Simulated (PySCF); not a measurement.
# Saddle-point search of CH7Si (charge −1)

The run: saddle-point search of CH7Si, charge −1, SMILES C[SiH4-]. Method and program: PBE0-D3(BJ)/def2-TZVP saddle search from the GFN2-xTB point and Hessian, gas phase (PySCF 2.14.0).

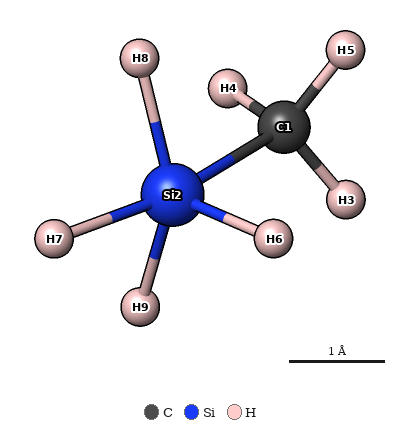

The input geometry (ball-and-stick view, seen at a tilt; atoms are numbered from 1 in the order of the input).

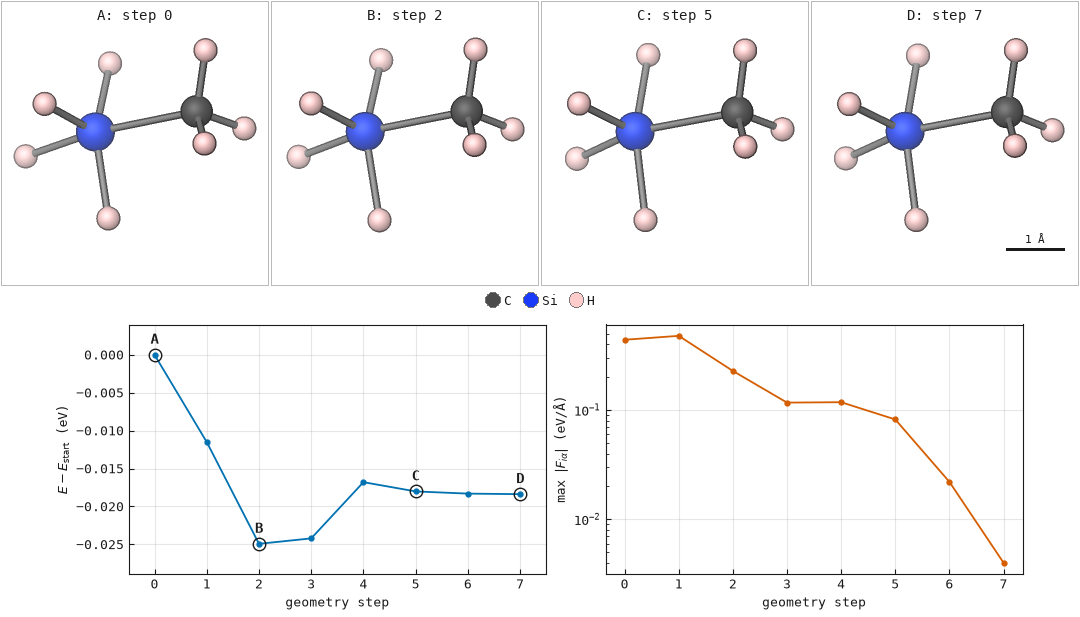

Frames of the saddle-point search (ball-and-stick view, seen at a tilt) above the curves, on which the letters mark them (steps are counted from 0).

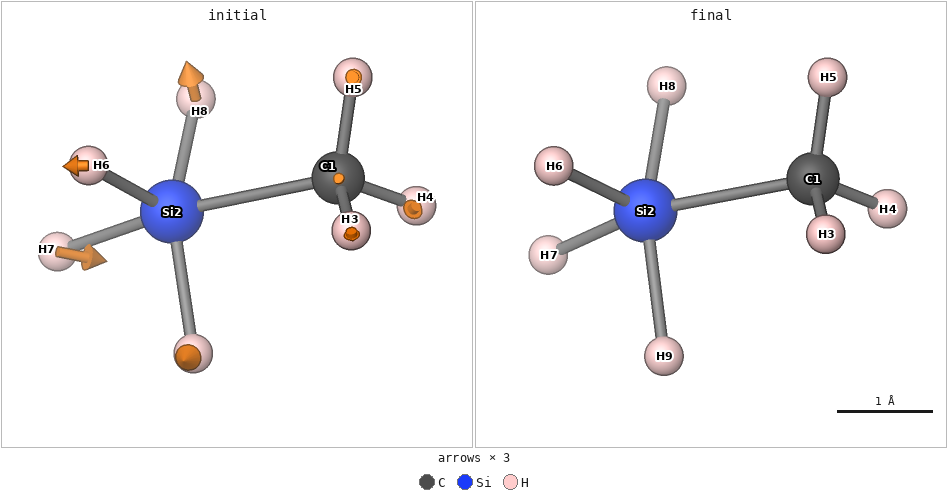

Before (left) and after (right) the saddle-point search, at one scale (ball-and-stick view, seen at a tilt). The orange arrows give the displacements, magnified 3 times. After 7 geometry steps the energy has fallen by 0.018 eV. Largest force component: 0.44 eV/Å at the start, 0.004 eV/Å at the end. The largest move after the best rigid fit is that of H7, 0.20 Å. By element the largest moves are H 0.20 Å, C 0.03 Å, Si 0.03 Å. Among the contacts that change: Si2–H8 1.529 → 1.587 Å, Si2–H7 1.622 → 1.574 Å, Si2–H6 1.487 → 1.514 Å, C1–Si2 1.982 → 1.970 Å. Among the angles that change: H8–Si2–H9 145.7° → 155.0°, C1–Si2–H7 166.0° → 157.1°, C1–Si2–H6 98.2° → 103.2°. (Atoms are counted from 1 in the order of the input.)

The input and output of the run follow.

Input
```
{"job": {"xc": "PBE0", "basis": "def2-TZVP", "kind": "refine"}, "charge": -1, "multiplicity": 1}
C      1.125567    -0.227095     0.120216
Si    -0.801907     0.170209    -0.111470
H      1.318593    -1.275309     0.365520
H      1.679912    -0.019167    -0.800495
H      1.593915     0.375044     0.904012
H     -1.259164    -0.199443     1.254536
H     -2.265637     0.595738    -0.666125
H     -0.466630     1.661630    -0.085504
H     -0.924649    -1.081607    -0.980690
```

The first line tells a small driver script what to run in PySCF; the rest is the geometry in Å.

Launch command:
```bash
OMP_NUM_THREADS=1 python <driver script> task.json out
```

Log
```
step      E/eV     max force
  0     -9023.55578   0.4874
  1     -9023.56729   0.5234
  2     -9023.58071   0.2841
  3     -9023.57999   0.1265
  4     -9023.57258   0.1282
  5     -9023.57380   0.1086
  6     -9023.57409   0.0224
  7     -9023.57416   0.0042
```

Trajectory as extended XYZ (Å, eV, eV/Å), 8 frames, from step=0 to step=7
```
9
Properties=species:S:1:pos:R:3:forces:R:3 step=0 energy=-9023.55578
C     1.1256   -0.2271    0.1202    0.1390  -0.0490   0.0820
Si   -0.8019    0.1702   -0.1115   -0.2190   0.0900  -0.1660
H     1.3186   -1.2753    0.3655   -0.0770  -0.2750  -0.0020
H     1.6799   -0.0192   -0.8005    0.0300   0.0640  -0.2120
H     1.5939    0.3750    0.9040    0.0070   0.2330   0.1630
H    -1.2592   -0.1994    1.2545   -0.1760  -0.1140   0.4400
H    -2.2656    0.5957   -0.6661    0.0920  -0.0530   0.1140
H    -0.4666    1.6616   -0.0855    0.1590   0.3930  -0.0980
H    -0.9246   -1.0816   -0.9807    0.0440  -0.2890  -0.3210
9
Properties=species:S:1:pos:R:3:forces:R:3 step=1 energy=-9023.56729
C     1.1140   -0.2217    0.1096    0.1130  -0.0280   0.0270
Si   -0.8130    0.1705   -0.1065    0.4780  -0.1340   0.1660
H     1.2987   -1.2781    0.3451   -0.0580  -0.0850  -0.0180
H     1.6485   -0.0055   -0.8259   -0.0230   0.0200  -0.0500
H     1.5779    0.3945    0.8911   -0.0290   0.0920   0.0400
H    -1.2954   -0.2017    1.2808   -0.0420   0.0000   0.0210
H    -2.1698    0.5886   -0.6939   -0.4510   0.1270  -0.1580
H    -0.4412    1.7100   -0.0324   -0.0040  -0.0570  -0.0350
H    -0.9197   -1.1565   -0.9678    0.0160   0.0650   0.0050
9
Properties=species:S:1:pos:R:3:forces:R:3 step=2 energy=-9023.58071
C     1.1273   -0.2276    0.1208    0.0610  -0.0180   0.0220
Si   -0.7982    0.1635   -0.0927   -0.2280   0.0860  -0.1460
H     1.3112   -1.2878    0.3449   -0.0060  -0.0130   0.0080
H     1.6378   -0.0023   -0.8280   -0.0220  -0.0060   0.0280
H     1.5923    0.3971    0.8963   -0.0020   0.0090   0.0150
H    -1.3105   -0.2016    1.2901    0.0420   0.0070  -0.0430
H    -2.2237    0.6001   -0.7023    0.1600  -0.0710   0.1370
H    -0.4317    1.6953   -0.0529   -0.0140  -0.0630  -0.0320
H    -0.9044   -1.1368   -0.9762    0.0080   0.0700   0.0120
9
Properties=species:S:1:pos:R:3:forces:R:3 step=3 energy=-9023.57999
C     1.1255   -0.2247    0.1132    0.0370  -0.0040   0.0140
Si   -0.7977    0.1652   -0.0978   -0.1170   0.0330  -0.0350
H     1.3009   -1.2842    0.3446    0.0080  -0.0160   0.0060
H     1.6387   -0.0065   -0.8345    0.0030  -0.0020   0.0060
H     1.5845    0.4056    0.8874    0.0080   0.0010   0.0110
H    -1.3070   -0.2034    1.2820    0.0050   0.0020  -0.0050
H    -2.1971    0.6012   -0.7162    0.0390  -0.0260   0.0590
H    -0.4366    1.6984   -0.0212    0.0040  -0.0240  -0.0380
H    -0.9112   -1.1517   -0.9576    0.0150   0.0360  -0.0170
9
Properties=species:S:1:pos:R:3:forces:R:3 step=4 energy=-9023.57258
C     1.1254   -0.2221    0.1012    0.0360  -0.0920  -0.0490
Si   -0.7957    0.1610   -0.0920   -0.1180  -0.0030  -0.0500
H     1.3063   -1.2958    0.2669    0.0130   0.0960   0.0090
H     1.6394    0.0621   -0.8305   -0.0150  -0.0260   0.0720
H     1.5661    0.3678    0.9163    0.0280   0.0050  -0.0130
H    -1.3220   -0.1615    1.2922    0.0030  -0.0050  -0.0180
H    -2.1597    0.6009   -0.7680    0.0540  -0.0320   0.0400
H    -0.4301    1.6994   -0.0064    0.0020  -0.0180  -0.0040
H    -0.9297   -1.2117   -0.8798   -0.0030   0.0740   0.0140
9
Properties=species:S:1:pos:R:3:forces:R:3 step=5 energy=-9023.57380
C     1.1264   -0.2188    0.0867   -0.0820   0.0710   0.0050
Si   -0.7978    0.1594   -0.0867    0.0250   0.0130   0.0090
H     1.3055   -1.2806    0.2912    0.0310  -0.0640   0.0130
H     1.6271    0.0283   -0.8583    0.0240  -0.0010  -0.0300
H     1.5763    0.4042    0.8708    0.0240  -0.0020   0.0020
H    -1.3521   -0.1810    1.2794   -0.0080  -0.0040   0.0080
H    -2.1129    0.6161   -0.8172    0.0320   0.0010  -0.0080
H    -0.4359    1.7025    0.0844   -0.0330  -0.0410  -0.0070
H    -0.9368   -1.2301   -0.8503   -0.0140   0.0260   0.0090
9
Properties=species:S:1:pos:R:3:forces:R:3 step=6 energy=-9023.57409
C     1.1258   -0.2189    0.0936    0.0030  -0.0040  -0.0060
Si   -0.7988    0.1614   -0.0856    0.0090   0.0020  -0.0010
H     1.3078   -1.2804    0.3129    0.0020   0.0170  -0.0030
H     1.6231    0.0096   -0.8604   -0.0040  -0.0060   0.0180
H     1.5891    0.4123    0.8643    0.0040  -0.0070  -0.0040
H    -1.3518   -0.1920    1.2790    0.0030   0.0020  -0.0030
H    -2.1230    0.6160   -0.8015   -0.0180   0.0080  -0.0030
H    -0.4427    1.6984    0.0727    0.0010   0.0100   0.0070
H    -0.9296   -1.2064   -0.8751    0.0000  -0.0220  -0.0040
9
Properties=species:S:1:pos:R:3:forces:R:3 step=7 energy=-9023.57416
C     1.1259   -0.2185    0.0931   -0.0030   0.0000   0.0030
Si   -0.7986    0.1619   -0.0870   -0.0030   0.0000   0.0010
H     1.3066   -1.2793    0.3144    0.0000   0.0010  -0.0010
H     1.6254    0.0072   -0.8595    0.0030   0.0000  -0.0030
H     1.5897    0.4125    0.8636    0.0000  -0.0010  -0.0010
H    -1.3496   -0.1924    1.2778   -0.0010   0.0000   0.0010
H    -2.1257    0.6168   -0.8007    0.0020   0.0000  -0.0010
H    -0.4440    1.7002    0.0746    0.0000  -0.0040   0.0000
H    -0.9297   -1.2084   -0.8764    0.0020   0.0030   0.0020
```

Summary

- outcome: converged
- total energy: −331.610237 hartree
- hardware: 1 CPU thread, shared host
- wall time: 24 s
- peak memory: 0.48 GiB

Hardware: one thread of Intel Xeon Platinum 8488C. The machine was shared with other jobs.
